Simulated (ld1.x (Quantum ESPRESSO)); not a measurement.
# Ti: generating and testing a PAW potential

Task: generate the file, and judge it by its errors in other configurations, its logarithmic derivatives, its ghosts and its cutoff.

The numbers are computed with ld1.x (Quantum ESPRESSO) 7.5 (LDA (PZ), scalar-relativistic, spin-unpolarised reference atom).

**1. Settings**

The settings as typed:

- element: titanium (Ti, Z = 22)
- type: PAW
- frozen core: [Ne]
- valence charge: 12
- reference configuration: 3s2 3p6 3d2 4s2 4p0
- partial waves: 3s (bound): rcut 1.45, rcutus 1.80 bohr; 4s (bound): rcut 1.45, rcutus 1.80 bohr; 3p (bound): rcut 1.65, rcutus 2.10 bohr; 4p (bound, empty): rcut 1.65, rcutus 2.10 bohr; 3d (bound): rcut 1.50, rcutus 1.95 bohr; 3d channel at 1.65 Ry: rcut 1.50, rcutus 1.95 bohr
- local potential: all-electron potential smoothed inside 1.60 bohr (lloc = -1)
- core correction: a·sin(br)/r model core, default radius (core density twice the valence density)
- augmentation charge: BESSEL, radius 1.05 bohr

An earlier all-electron run gives the scale for the radii.

All-electron outer shells of the reference configuration (LDA (PZ), scalar-relativistic, ld1.x):

| shell | level (eV) | outermost node (bohr) | outermost maximum (bohr) |
| --- | --- | --- | --- |
| 2s | -535.48 | 0.09 | 0.27 |
| 2p | -443.98 | – | 0.22 |
| 3s | -62.26 | 0.40 | 0.87 |
| 3p | -38.78 | 0.37 | 0.90 |
| 4s | -4.60 | 1.25 | 2.88 |
| 3d | -4.46 | – | 0.97 |
| 4p | -1.54 | 1.39 | 3.80 |

**2. Generation**

Input file Ti.in:

```
 &input
   title='Ti', zed=22., rel=1, dft='PZ', iswitch=3,
   config='[Ar] 3d2 4s2 4p0',
   nld=3, rlderiv=2.30, eminld=-7.0, emaxld=5.0, deld=0.02
 /
 &inputp
   pseudotype=3, lpaw=.true., tm=.true., lloc=-1, rcloc=1.60,
   nlcc=.true.,
   which_augfun='BESSEL', rmatch_augfun=1.05,
   file_pseudopw='Ti.UPF', file_wfcaegen='ae.wfc', file_wfcncgen='nc.wfc', file_beta='beta', file_chi='chi', file_wfcusgen='us.wfc'
 /
6
3S  1  0   2.00   0.00  1.45  1.80  0.0
4S  2  0   2.00   0.00  1.45  1.80  0.0
3P  2  1   6.00   0.00  1.65  2.10  0.0
4P  3  1   0.00   0.00  1.65  2.10  0.0
3D  3  2   2.00   0.00  1.50  1.95  0.0
3D  3  2   0.00   1.65  1.50  1.95  0.0
 &test
   configts(1)='3s2 3p6 3d2 4s2 4p0'
 /
```

The run is started by

```bash
ld1.x < Ti.in > Ti.out
```

The output, Ti.out (without the banner and most projector matrices):

```text
     Program LD1 v.7.5
     --------------------------- All-electron run ----------------------------

     Ti
     scalar relativistic calculation

     atomic number is 22.00
     dft =PZ   lsd =0 sic =0 latt =0  beta=0.20 tr2=1.0E-14
     Exchange-correlation= PZ
                           (   1   1   0   0   0   0   0)
     mesh =1177 r(mesh) = 100.37945 a.u. xmin = -7.00 dx = 0.01250
     1 Ry =  13.60569312 eV, c = 137.03599908

     n l     nl                  e(Ry)          e(Ha)          e(eV)
     1 0     1S 1( 2.00)      -356.9155      -178.4578     -4856.0828
     2 0     2S 1( 2.00)       -39.3567       -19.6784      -535.4753
     2 1     2P 1( 6.00)       -32.6322       -16.3161      -443.9832
     3 0     3S 1( 2.00)        -4.5762        -2.2881       -62.2617
     3 1     3P 1( 6.00)        -2.8506        -1.4253       -38.7850
     3 2     3D 1( 2.00)        -0.3280        -0.1640        -4.4628
     4 0     4S 1( 2.00)        -0.3381        -0.1691        -4.6001
     4 1     4P 1( 0.00)        -0.1131        -0.0566        -1.5392

     final scf error:  9.2E-15 reached in  36 iterations

     Etot =   -1703.443259 Ry,    -851.721630 Ha,  -23176.526240 eV

     Ekin =    1716.818994 Ry,     858.409497 Ha,   23358.512381 eV
     Encl =   -4053.588407 Ry,   -2026.794204 Ha,  -55151.879919 eV
     Eh   =     713.394945 Ry,     356.697472 Ha,    9706.232691 eV
     Exc  =     -80.068791 Ry,     -40.034395 Ha,   -1089.391394 eV

     normalization and overlap integrals

     s(1S/1S) =  1.000000  <r> =   0.0697  <r2> =    0.0065  r(max) =   0.0455
     s(2S/2S) =  1.000000  <r> =   0.3259  <r2> =    0.1256  r(max) =   0.2682
     s(2P/2P) =  1.000000  <r> =   0.2904  <r2> =    0.1040  r(max) =   0.2196
     s(3S/3S) =  1.000000  <r> =   1.0090  <r2> =    1.1763  r(max) =   0.8685
     s(3P/3P) =  1.000000  <r> =   1.0878  <r2> =    1.3976  r(max) =   0.9016
     s(3D/3D) =  1.000000  <r> =   1.6119  <r2> =    3.5379  r(max) =   0.9719
     s(4S/4S) =  1.000000  <r> =   3.4831  <r2> =   14.0025  r(max) =   2.8834
     s(4P/4P) =  1.000000  <r> =   4.7748  <r2> =   26.8068  r(max) =   3.7960

     ------------------------ End of All-electron run ------------------------

     --------------------- Generating PAW atomic setup --------------------

      Generating local potential from pseudized AE potential:
      Matching radius rcloc =   1.6000

      Local pseudo, rcloc= 1.582 Estimated cut-off energy=     9.83 Ry

      Computing core charge for nlcc:

       r > 0.52 : true rho core
       r < 0.52 : rho core = a sin(br)/r    a=  22.72  b=   5.13

      Integrated core pseudo-charge :   3.03
      Wfc-us  3S rcutus= 1.793  Estimated cut-off energy=    17.11 Ry
      Wfc-us  4S rcutus= 1.793  Estimated cut-off energy=    35.31 Ry
      Wfc-us  3P rcutus= 2.083  Estimated cut-off energy=    19.86 Ry
      Wfc-us  4P rcutus= 2.083  Estimated cut-off energy=    37.77 Ry
      Wfc-us  3D rcutus= 1.933  Estimated cut-off energy=    30.80 Ry
      Wfc-us  3D rcutus= 1.933  Estimated cut-off energy=    56.52 Ry

     Required augmentation: BESSEL   radius:    1.050000
     Suggested rho cutoff for augmentation:  88.24 Ry

     Estimated PAW energy = -179.441450 Ryd

     The PAW screened D coefficients
     1.93199     2.12485     0.00000     0.00000     0.00000     0.00000
     2.12485     0.99847     0.00000     0.00000     0.00000     0.00000
     0.00000     0.00000    -1.90076     0.27839     0.00000     0.00000
     0.00000     0.00000     0.27839    -0.12134     0.00000     0.00000
     0.00000     0.00000     0.00000     0.00000    -0.70204    -0.50503
     0.00000     0.00000     0.00000     0.00000    -0.50503    -2.41815

     The PAW descreened D coefficients (US)
     1.79631    -0.70707     0.00000     0.00000     0.00000     0.00000
    -0.70707    -1.07785     0.00000     0.00000     0.00000     0.00000
     0.00000     0.00000     5.87367    -1.40579     0.00000     0.00000
     0.00000     0.00000    -1.40579    -2.35816     0.00000     0.00000
     0.00000     0.00000     0.00000     0.00000     4.11463     0.24897
     0.00000     0.00000     0.00000     0.00000     0.24897    -5.15511

     ------------------- End of pseudopotential generation -------------------

     [... the all-electron block is printed once more ...]


     Computing logarithmic derivative in   2.28811
     Computing logarithmic derivative in   2.28811
     Computing the partial wave expansion
     R is outside the sphere for l=    0 j= 0.00
     R is outside the sphere for l=    0 j= 0.00
     R is outside the sphere for l=    1 j= 0.00
     R is outside the sphere for l=    1 j= 0.00
     R is outside the sphere for l=    2 j= 0.00
     R is outside the sphere for l=    2 j= 0.00

     ---------------------- Testing the pseudopotential ----------------------

     Ti
     scalar relativistic calculation

     atomic number is 22.00   valence charge is 12.00
     dft = SLA  PZ   NOGX NOGC   lsd =0 sic =0 latt =0  beta=0.20 tr2=1.0E-14
     mesh =1177 r(mesh) = 100.37945 xmin = -7.00 dx = 0.01250

     n l     nl             e AE (Ry)        e PS (Ry)    De AE-PS (Ry)
     1 0     3S   1( 2.00)       -4.57615       -4.57612       -0.00004
     2 1     3P   1( 6.00)       -2.85064       -2.85060       -0.00005
     3 2     3D   1( 2.00)       -0.32801       -0.32798       -0.00003
     2 0     4S   1( 2.00)       -0.33810       -0.33810       -0.00000
     3 1     4P   1( 0.00)       -0.11313       -0.11313        0.00000

     eps = 5.9E-15  iter = 11

     Etot =   -1703.443259 Ry,    -851.721630 Ha,  -23176.526240 eV
     Etotps =  -179.441392 Ry,     -89.720696 Ha,   -2441.424511 eV

     Ekin =     137.966568 Ry,      68.983284 Ha,    1877.130784 eV
     Encl =    -330.396078 Ry,    -165.198039 Ha,   -4495.267640 eV
     Ehrt =      93.057020 Ry,      46.528510 Ha,    1266.105251 eV
     Ecxc =     -80.068902 Ry,     -40.034451 Ha,   -1089.392906 eV
     (Ecc =      -7.266546 Ry,      -3.633273 Ha,     -98.866398 eV)

     ---------------------- End of pseudopotential test ----------------------
```

Wall time 1.5 s (1 thread, shared host). This counts the later configuration tests of the new file too.

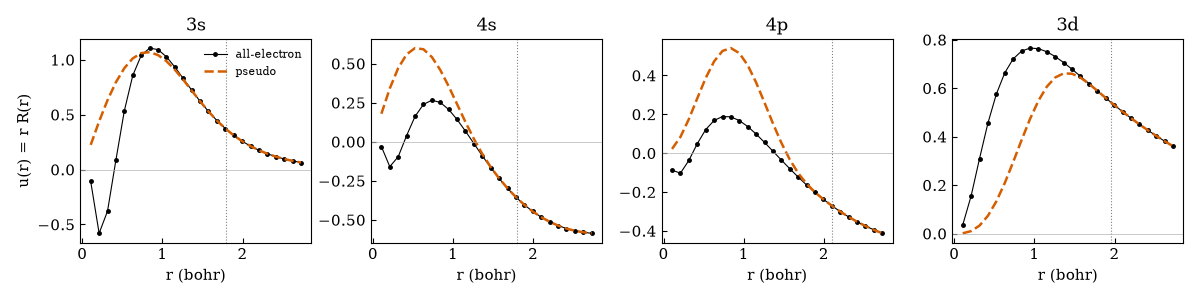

Bound waves of the atom and their pseudo partners (3s, 4s, 4p, 3d), with the matching radii dotted. The curves join 26 sampled radii, too few to resolve the innermost nodes.

**3. Testing the new file in other configurations**

Input file Ti.test.in:

```
 &input
   title='Ti', zed=22., rel=1, dft='PZ', iswitch=2,
   config='[Ar] 3d2 4s2 4p0'
 /
 &test
   file_pseudo='Ti.UPF', nconf=10,
   configts(1)='3s2 3p6 3d2 4s2 4p0',
   configts(2)='3s2 3p6 3d2 4s1 4p0',
   configts(3)='3s2 3p6 3d2 4s0 4p0',
   configts(4)='3s2 3p6 3d1 4s0 4p0',
   configts(5)='3s1 3p6 3d2 4s2 4p0',
   configts(6)='3s2 3p6 3d3 4s0 4p0',
   configts(7)='3s2 3p6 3d2 4s0 4p1',
   configts(8)='3s2 3p5 3d2 4s2 4p0',
   configts(9)='3s2 3p6 3d2 4s2 4p0', lsdts(9)=1,
   configts(10)='3s2 3p6 3d2 4s1 4p0', lsdts(10)=1
 /
```

The run is started by

```bash
ld1.x < Ti.test.in > Ti.test.out
```

Ti.test.out, the pseudopotential blocks, each with the warnings that came before it:

```text
     ---------------------- Testing the pseudopotential ----------------------

     Ti
     scalar relativistic calculation

     atomic number is 22.00   valence charge is 12.00
     dft =SLA  PZ   NOGX NOGC   lsd =0 sic =0 latt =0  beta=0.20 tr2=1.0E-14
     mesh =1177 r(mesh) = 100.37945 xmin = -7.00 dx = 0.01250

     n l     nl             e AE (Ry)        e PS (Ry)    De AE-PS (Ry)
     1 0     3S   1( 2.00)       -4.57615       -4.57612       -0.00004
     2 1     3P   1( 6.00)       -2.85064       -2.85060       -0.00005
     3 2     3D   1( 2.00)       -0.32801       -0.32798       -0.00003
     2 0     4S   1( 2.00)       -0.33810       -0.33810       -0.00000
     3 1     4P   1( 0.00)       -0.11313       -0.11313        0.00000

     eps = 6.6E-15  iter = 11

     Etot =   -1703.443259 Ry,    -851.721630 Ha,  -23176.526240 eV
     Etotps =  -179.441392 Ry,     -89.720696 Ha,   -2441.424511 eV

     Ekin =     137.966568 Ry,      68.983284 Ha,    1877.130783 eV
     Encl =    -330.396077 Ry,    -165.198039 Ha,   -4495.267639 eV
     Ehrt =      93.057020 Ry,      46.528510 Ha,    1266.105251 eV
     Ecxc =     -80.068902 Ry,     -40.034451 Ha,   -1089.392906 eV
     (Ecc =      -7.266546 Ry,      -3.633273 Ha,     -98.866398 eV)

     ---------------------- End of pseudopotential test ----------------------

     ---------------------- Testing the pseudopotential ----------------------

     Ti
     [...]
     n l     nl             e AE (Ry)        e PS (Ry)    De AE-PS (Ry)
     1 0     3S   1( 2.00)       -5.11765       -5.11689       -0.00075
     2 1     3P   1( 6.00)       -3.39212       -3.39257        0.00045
     3 2     3D   1( 2.00)       -0.85556       -0.85571        0.00014
     2 0     4S   1( 1.00)       -0.77914       -0.77903       -0.00010
     3 1     4P   1( 0.00)       -0.49809       -0.49860        0.00051

     eps = 8.4E-16  iter = 18

     Etot =   -1702.889395 Ry,    -851.444697 Ha,  -23168.990524 eV
     Etotps =  -178.887525 Ry,     -89.443762 Ha,   -2433.888768 eV
     dEtot_ae =       0.553865 Ry
     dEtot_ps =       0.553867 Ry,   Delta E=      -0.000002 Ry

     [...]
     ---------------------- End of pseudopotential test ----------------------

     BEWARE! Errors in PS-KS equations
     Warning: n=1, l=0 expected 0 nodes, found 1
     Warning: n=2, l=0 expected 1 nodes, found 3
     Warning: n=2, l=1 expected 0 nodes, found 2
     ---------------------- Testing the pseudopotential ----------------------

     Ti
     [...]
     n l     nl             e AE (Ry)        e PS (Ry)    De AE-PS (Ry)
     1 0     3S   1( 2.00)       -5.75195       -5.61727       -0.13468  !
     2 1     3P   1( 6.00)       -4.02502       -2.58461       -1.44041  !
     3 2     3D   1( 2.00)       -1.46451       -1.37438       -0.09013  !
     2 0     4S   1( 0.00)       -1.24472       -1.24472        0.00000
     3 1     4P   1( 0.00)       -0.90742       -0.90742        0.00000

     eps = 1.6E-16  iter = 32

     Etot =   -1701.875119 Ry,    -850.937560 Ha,  -23155.190608 eV
     Etotps =   -92.028972 Ry,     -46.014486 Ha,   -1252.117948 eV
     dEtot_ae =       1.568140 Ry
     dEtot_ps =      87.412420 Ry,   Delta E=     -85.844280 Ry

     [...]
     ---------------------- End of pseudopotential test ----------------------

     BEWARE! Errors in PS-KS equations
     ---------------------- Testing the pseudopotential ----------------------

     Ti
     [...]
     n l     nl             e AE (Ry)        e PS (Ry)    De AE-PS (Ry)
     1 0     3S   1( 2.00)       -6.96334       -9.07048        2.10714  !
     2 1     3P   1( 6.00)       -5.21228       -5.21228        0.00000
     3 2     3D   1( 1.00)       -2.56755       -2.64262        0.07507  !
     2 0     4S   1( 0.00)       -1.93342       -1.93342        0.00000
     3 1     4P   1( 0.00)       -1.52076       -1.52076        0.00000

     eps = 1.1E-23  iter =  6

     Etot =   -1699.876720 Ry,    -849.938360 Ha,  -23128.000993 eV
     Etotps =  -114.595297 Ry,     -57.297648 Ha,   -1559.148444 eV
     dEtot_ae =       3.566540 Ry
     dEtot_ps =      64.846095 Ry,   Delta E=     -61.279555 Ry

     [...]
     ---------------------- End of pseudopotential test ----------------------
```

8 tests gave no usable energy difference (3s2 3p6 3d2 4s0 4p0; 3s2 3p6 3d1 4s0 4p0; 3s1 3p6 3d2 4s2 4p0; 3s2 3p6 3d3 4s0 4p0; others); the test run stopped with "negative rho".

The tests as a table, with energies relative to 3s2 3p6 3d2 4s2 4p0.

```csv
valence configuration,charge,ΔE all-electron (eV),error AE − PS (meV)
3s2 3p6 3d2 4s1 4p0,+1,7.536,0.0
```

**4. Logarithmic derivatives**

Taken from the files of the generation run. The phase is arctan(r·u′/u) with u = r·R, unwrapped, with energies in Ry. A pole is an energy at which the radial function vanishes at the test radius. The pseudo phase is shifted by a multiple of π to meet the all-electron one at the reference energy. Levels narrower than the energy grid can be missing from the poles. Left out: p, where the overlap operator is not positive , so their phases aren't trusted. The last column is the largest difference on the grid between −1 and +1 Ry.

```tsv
channel	radius (bohr)	reference (Ry)	poles AE	poles PS	window around the reference with phases within 0.05 rad (Ry)	largest difference near zero (rad)
s	2.29	-0.34	-4.49, 4.10	-4.49, 4.18	the whole range	0.002
d	2.29	-0.33	0.16	0.16	the whole range	0.001
```

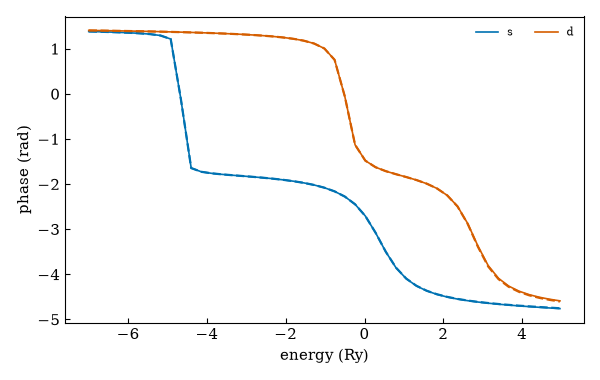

Phases by channel: all-electron solid, pseudo dashed.

**5. Cutoff and ghost test in a Bessel basis**

A separate test, outside the generator: the pseudo-atom's Hamiltonian at the reference potential is diagonalised in spherical Bessel functions j_l(qr) that vanish at 20 bohr, with q² up to the cutoff.

No cutoffs are read. The overlap operator is not positive in p (lowest eigenvalue -2.643), so the test is not defined there. The ghost test is not conclusive.

**6. Outcome**

| quantity | value |
| --- | --- |
| cutoffs | not determined |
| bound ghosts | not determined |
| largest test error (AE − PS) | 0.0 meV, for 3s2 3p6 3d2 4s1 4p0 (8 tests unsolved) |
| largest phase difference near zero energy, channels read | 0.002 rad |
| lowest eigenvalue of the overlap (Bessel basis) | -2.643 (p) |

**Reading.** The overlap operator is not positive definite in p, so a plane-wave run would break down once the basis is large enough. By total energies transferability is very good where solved: the largest error is 0.0 meV on 7.5 eV, for 3s2 3p6 3d2 4s1 4p0. The test run broke off, so later configurations gave nothing; the verdict rests on few tests. No cutoffs are read. Ghosts could not be judged. Near zero energy the phases of the channels with partial waves that could be evaluated agree within 0.002 rad. All of this concerns the isolated atom, not yet a solid.
